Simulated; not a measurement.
# FGeH7Si2: atomisation energy from a Python script

Aim: an atomisation energy, for FGeH7Si2, run from a script.

Program: the Python package of the program. Level of theory: CAM-B3LYP/def2-TZVP. These are calculated values, not measurements.

## 1. The system

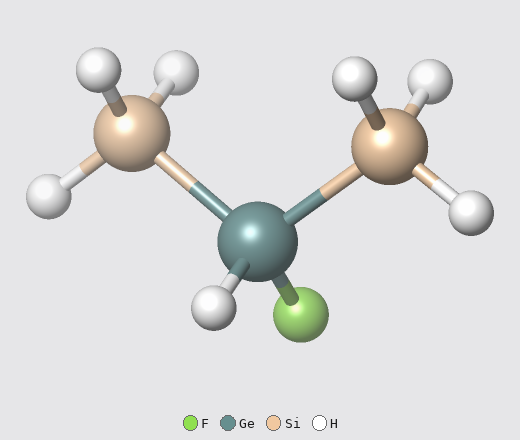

The starting structure, viewed from a chosen angle; fluorine green, germanium teal, silicon light orange, hydrogen white.

The script holds or builds the structure itself.

## 2. The script

File fgeh7si2.py:

```python
from collections import Counter
import logging
import sys

import dft as az
from ase import Atoms

logging.basicConfig(stream=sys.stdout, format="%(levelname)s %(message)s")
log = logging.getLogger("dft_job")
log.setLevel(logging.INFO)

BASIS_SET = "def2-TZVP"
XC = "CAM-B3LYP"


def total_energy(molecule, charge=0, unpaired=0):
    calc = (
        molecule.calculation()
        .basis(gaussian=BASIS_SET)
        .functional(XC)
    )
    if charge:
        calc = calc.charge(charge)
    if unpaired:
        calc = calc.spin("collinear", total=unpaired)
    report = calc.run().report
    if report["published_state_doubts"]:
        print("  doubts:", report["published_state_doubts"])
    return report["free_energy_ev"]

atoms = Atoms(["F", "Ge", "Si", "Si", "H", "H", "H", "H", "H", "H", "H"], positions=[
    [-2.0736, 1.0905, 0.3522],
    [-0.4751, 0.8138, -0.1669],
    [0.7967, 0.3545, 1.6748],
    [-0.3639, -0.9978, -1.5891],
    [0.0984, 2.05, -0.9193],
    [0.8138, 1.5233, 2.5976],
    [2.2359, 0.0828, 1.2632],
    [0.3273, -0.8104, 2.3721],
    [-0.969, -2.1656, -0.8382],
    [0.9488, -1.2741, -1.9785],
    [-1.2739, -0.7239, -2.7473],
])
system = az.Crystal.molecule_from_ase(atoms)

unpaired = {"F": 1, "Ge": 2, "Si": 2, "H": 1}
counts = Counter(site.symbol for site in system.cartesian_sites)
atom_energy = {s: total_energy(az.Crystal.molecule().atom(s, (0, 0, 0)), 0, unpaired[s]) for s in counts}
whole = total_energy(system, 0, 0)
for s, e in atom_energy.items():
    log.info(f"{s:2s} x{counts[s]}  {e:14.5f} eV")
log.info(f"FGeH7Si2: {whole:.5f} eV")
split = sum(counts[s] * e for s, e in atom_energy.items()) - whole
log.info(f"atomisation energy (no zero-point term): {23.060548 * split:.1f} kcal/mol, {split / sum(counts.values()):.3f} eV an atom")
```

## 3. What the engine is handed

The package turns the script's settings into the engine's input (first run):

```yaml
crystal:
  periodic: [false, false, false]
  atoms:
    - { symbol: F, position_ang: [0.0, 0.0, 0.0] }
basis:
  gaussian:
    orbitals: def2-TZVP
hamiltonian:
  xc: cam_b3lyp
magnetization:
  spin_polarized: true
  initial_magnetization: 1.0
```

## 4. Launch

The run is started by

```
> python fgeh7si2.py
```

What it wrote:

```text
INFO F  x1     -2714.25007 eV
INFO Ge x1    -56519.08593 eV
INFO Si x2     -7874.34568 eV
INFO H  x7       -13.57334 eV
INFO FGeH7Si2: -75109.61467 eV
INFO atomisation energy (no zero-point term): 751.2 kcal/mol, 2.961 eV an atom
```

Wall time 13 s (1 thread of Arm Neoverse V1, shared host); peak memory 0.6 GiB.

## 5. What changed from run to run

The engine's inputs for some of the other runs:

Run 3, against run 1:

```diff
@@ -4 +4 @@
-    - { symbol: F, position_ang: [0.0, 0.0, 0.0] }
+    - { symbol: Si, position_ang: [0.0, 0.0, 0.0] }
@@ -12 +12 @@
-  initial_magnetization: 1.0
+  initial_magnetization: 2.0
```

Run 4, against run 1:

```diff
@@ -4 +4 @@
-    - { symbol: F, position_ang: [0.0, 0.0, 0.0] }
+    - { symbol: H, position_ang: [0.0, 0.0, 0.0] }
```

Run 5, against run 1:

```diff
@@ -4 +4,11 @@
-    - { symbol: F, position_ang: [0.0, 0.0, 0.0] }
+    - { symbol: F, position_ang: [-2.0736, 1.0905, 0.3522] }
+    - { symbol: Ge, position_ang: [-0.4751, 0.8138, -0.1669] }
+    - { symbol: Si, position_ang: [0.7967, 0.3545, 1.6748] }
+    - { symbol: Si, position_ang: [-0.3639, -0.9978, -1.5891] }
+    - { symbol: H, position_ang: [0.0984, 2.05, -0.9193] }
+    - { symbol: H, position_ang: [0.8138, 1.5233, 2.5976] }
+    - { symbol: H, position_ang: [2.2359, 0.0828, 1.2632] }
+    - { symbol: H, position_ang: [0.3273, -0.8104, 2.3721] }
+    - { symbol: H, position_ang: [-0.969, -2.1656, -0.8382] }
+    - { symbol: H, position_ang: [0.9488, -1.2741, -1.9785] }
+    - { symbol: H, position_ang: [-1.2739, -0.7239, -2.7473] }
@@ -10,3 +19,0 @@
-magnetization:
-  spin_polarized: true
-  initial_magnetization: 1.0
```

## 6. What each run gave

One row for each of the 5 runs:

```tsv
run	system	unpaired or total moment	energy (eV)	<S²>	SCF cycles	CPU time (s)
1	F	1	-2714.2501	0.75	12	0.24
2	Ge	2	-56519.0859	2.00	13	0.84
3	Si	2	-7874.3457	2.00	12	0.37
4	H	1	-13.5733	0.75	8	0.09
5	FGeH7Si2	not set	-75109.6147	0.00	16	11
```

Totals carry meaning only in balanced differences at one level of theory.

## 7. Summary of results

| quantity | value |
| --- | --- |
| atomisation energy, no zero point | 751.2 kcal/mol |
| runs compared | 5 |

In words: Zero-point motion and spin-orbit terms of the atoms are left out, and both would lower it. 751.2 kcal/mol from the electronic energies, without the zero-point term. The geometry is a force-field or estimated start, not a minimum of this method, and the basis set is short of its limit. All parts are taken at fixed geometry, without zero-point energy.
